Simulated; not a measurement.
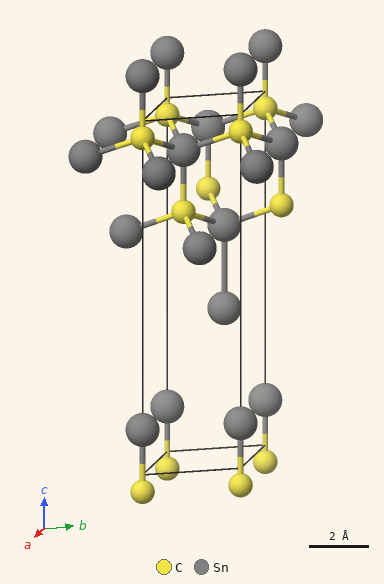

We look at a ball-and-stick model of the crystal slightly off an axis. The conventional unit cell is outlined; an atom on or near a face, edge or corner is repeated at each equivalent position. Every bond is drawn to its end, so some atoms lie outside the box.

Sn2C, space group P3m1 (No. 156), a = 3.491 Å, b = 3.491 Å, c = 12.466 Å, α = 90.00°, β = 90.00°, γ = 120.00°. The model was built from a structure type filled with these elements by a generator (whether the compound takes this form wasn't checked). Earlier steps of the study, as a rule a relaxation of our own, may have changed the cell and positions, so they can lie some per cent off the listed ones. A calculation with the program used it as input.

This one geometry was computed with an electronic-structure code (DFT, plane waves, PAW) at three levels of theory: PBE with spin-orbit coupling, r2SCAN and PBE. It was relaxed beforehand with r2SCAN.

Which level gives the highest pressure at this volume, and what does that say about its equilibrium volume?

Answer. Highest: PBE with spin-orbit coupling (1.8 GPa) and PBE (1.9 GPa), which points to the largest equilibrium volume. Lowest, with the smallest volume: r2SCAN (0.0 GPa). Levels within 0.5 GPa of each other can't be told apart.

How does the band gap change with the level of theory?

Answer. All levels give a metal.

Collect the results in a table.

Answer.
| level | cutoff (eV) | k-mesh of the run's cell | gap (eV) | pressure (GPa) |
| --- | --- | --- | --- | --- |
| PBE with spin-orbit coupling | 420 | 12×12×2 | metal | 1.8 |
| r2SCAN | 500 | 12×12×2 | metal | 0.0 |
| PBE | 420 | 12×12×2 | metal | 1.9 |

Gaps are taken on the k-mesh, the band path or extra points of each run.

Timing: 3 timed runs behind this (inputs of 6 atoms) took 18 to 70 s of wall time each, on 4 threads of Arm Neoverse N1. For example: PBE band structure, 18 s; r2SCAN single point, 23 s. Launch command: `dft run input.yaml --threads 4 --pin off --max-ram 6451MiB --backend cpu --events-out ev --progress --plain --runs-dir out`. This isn't a like-for-like benchmark. The hosts were shared, and the program was a development build.
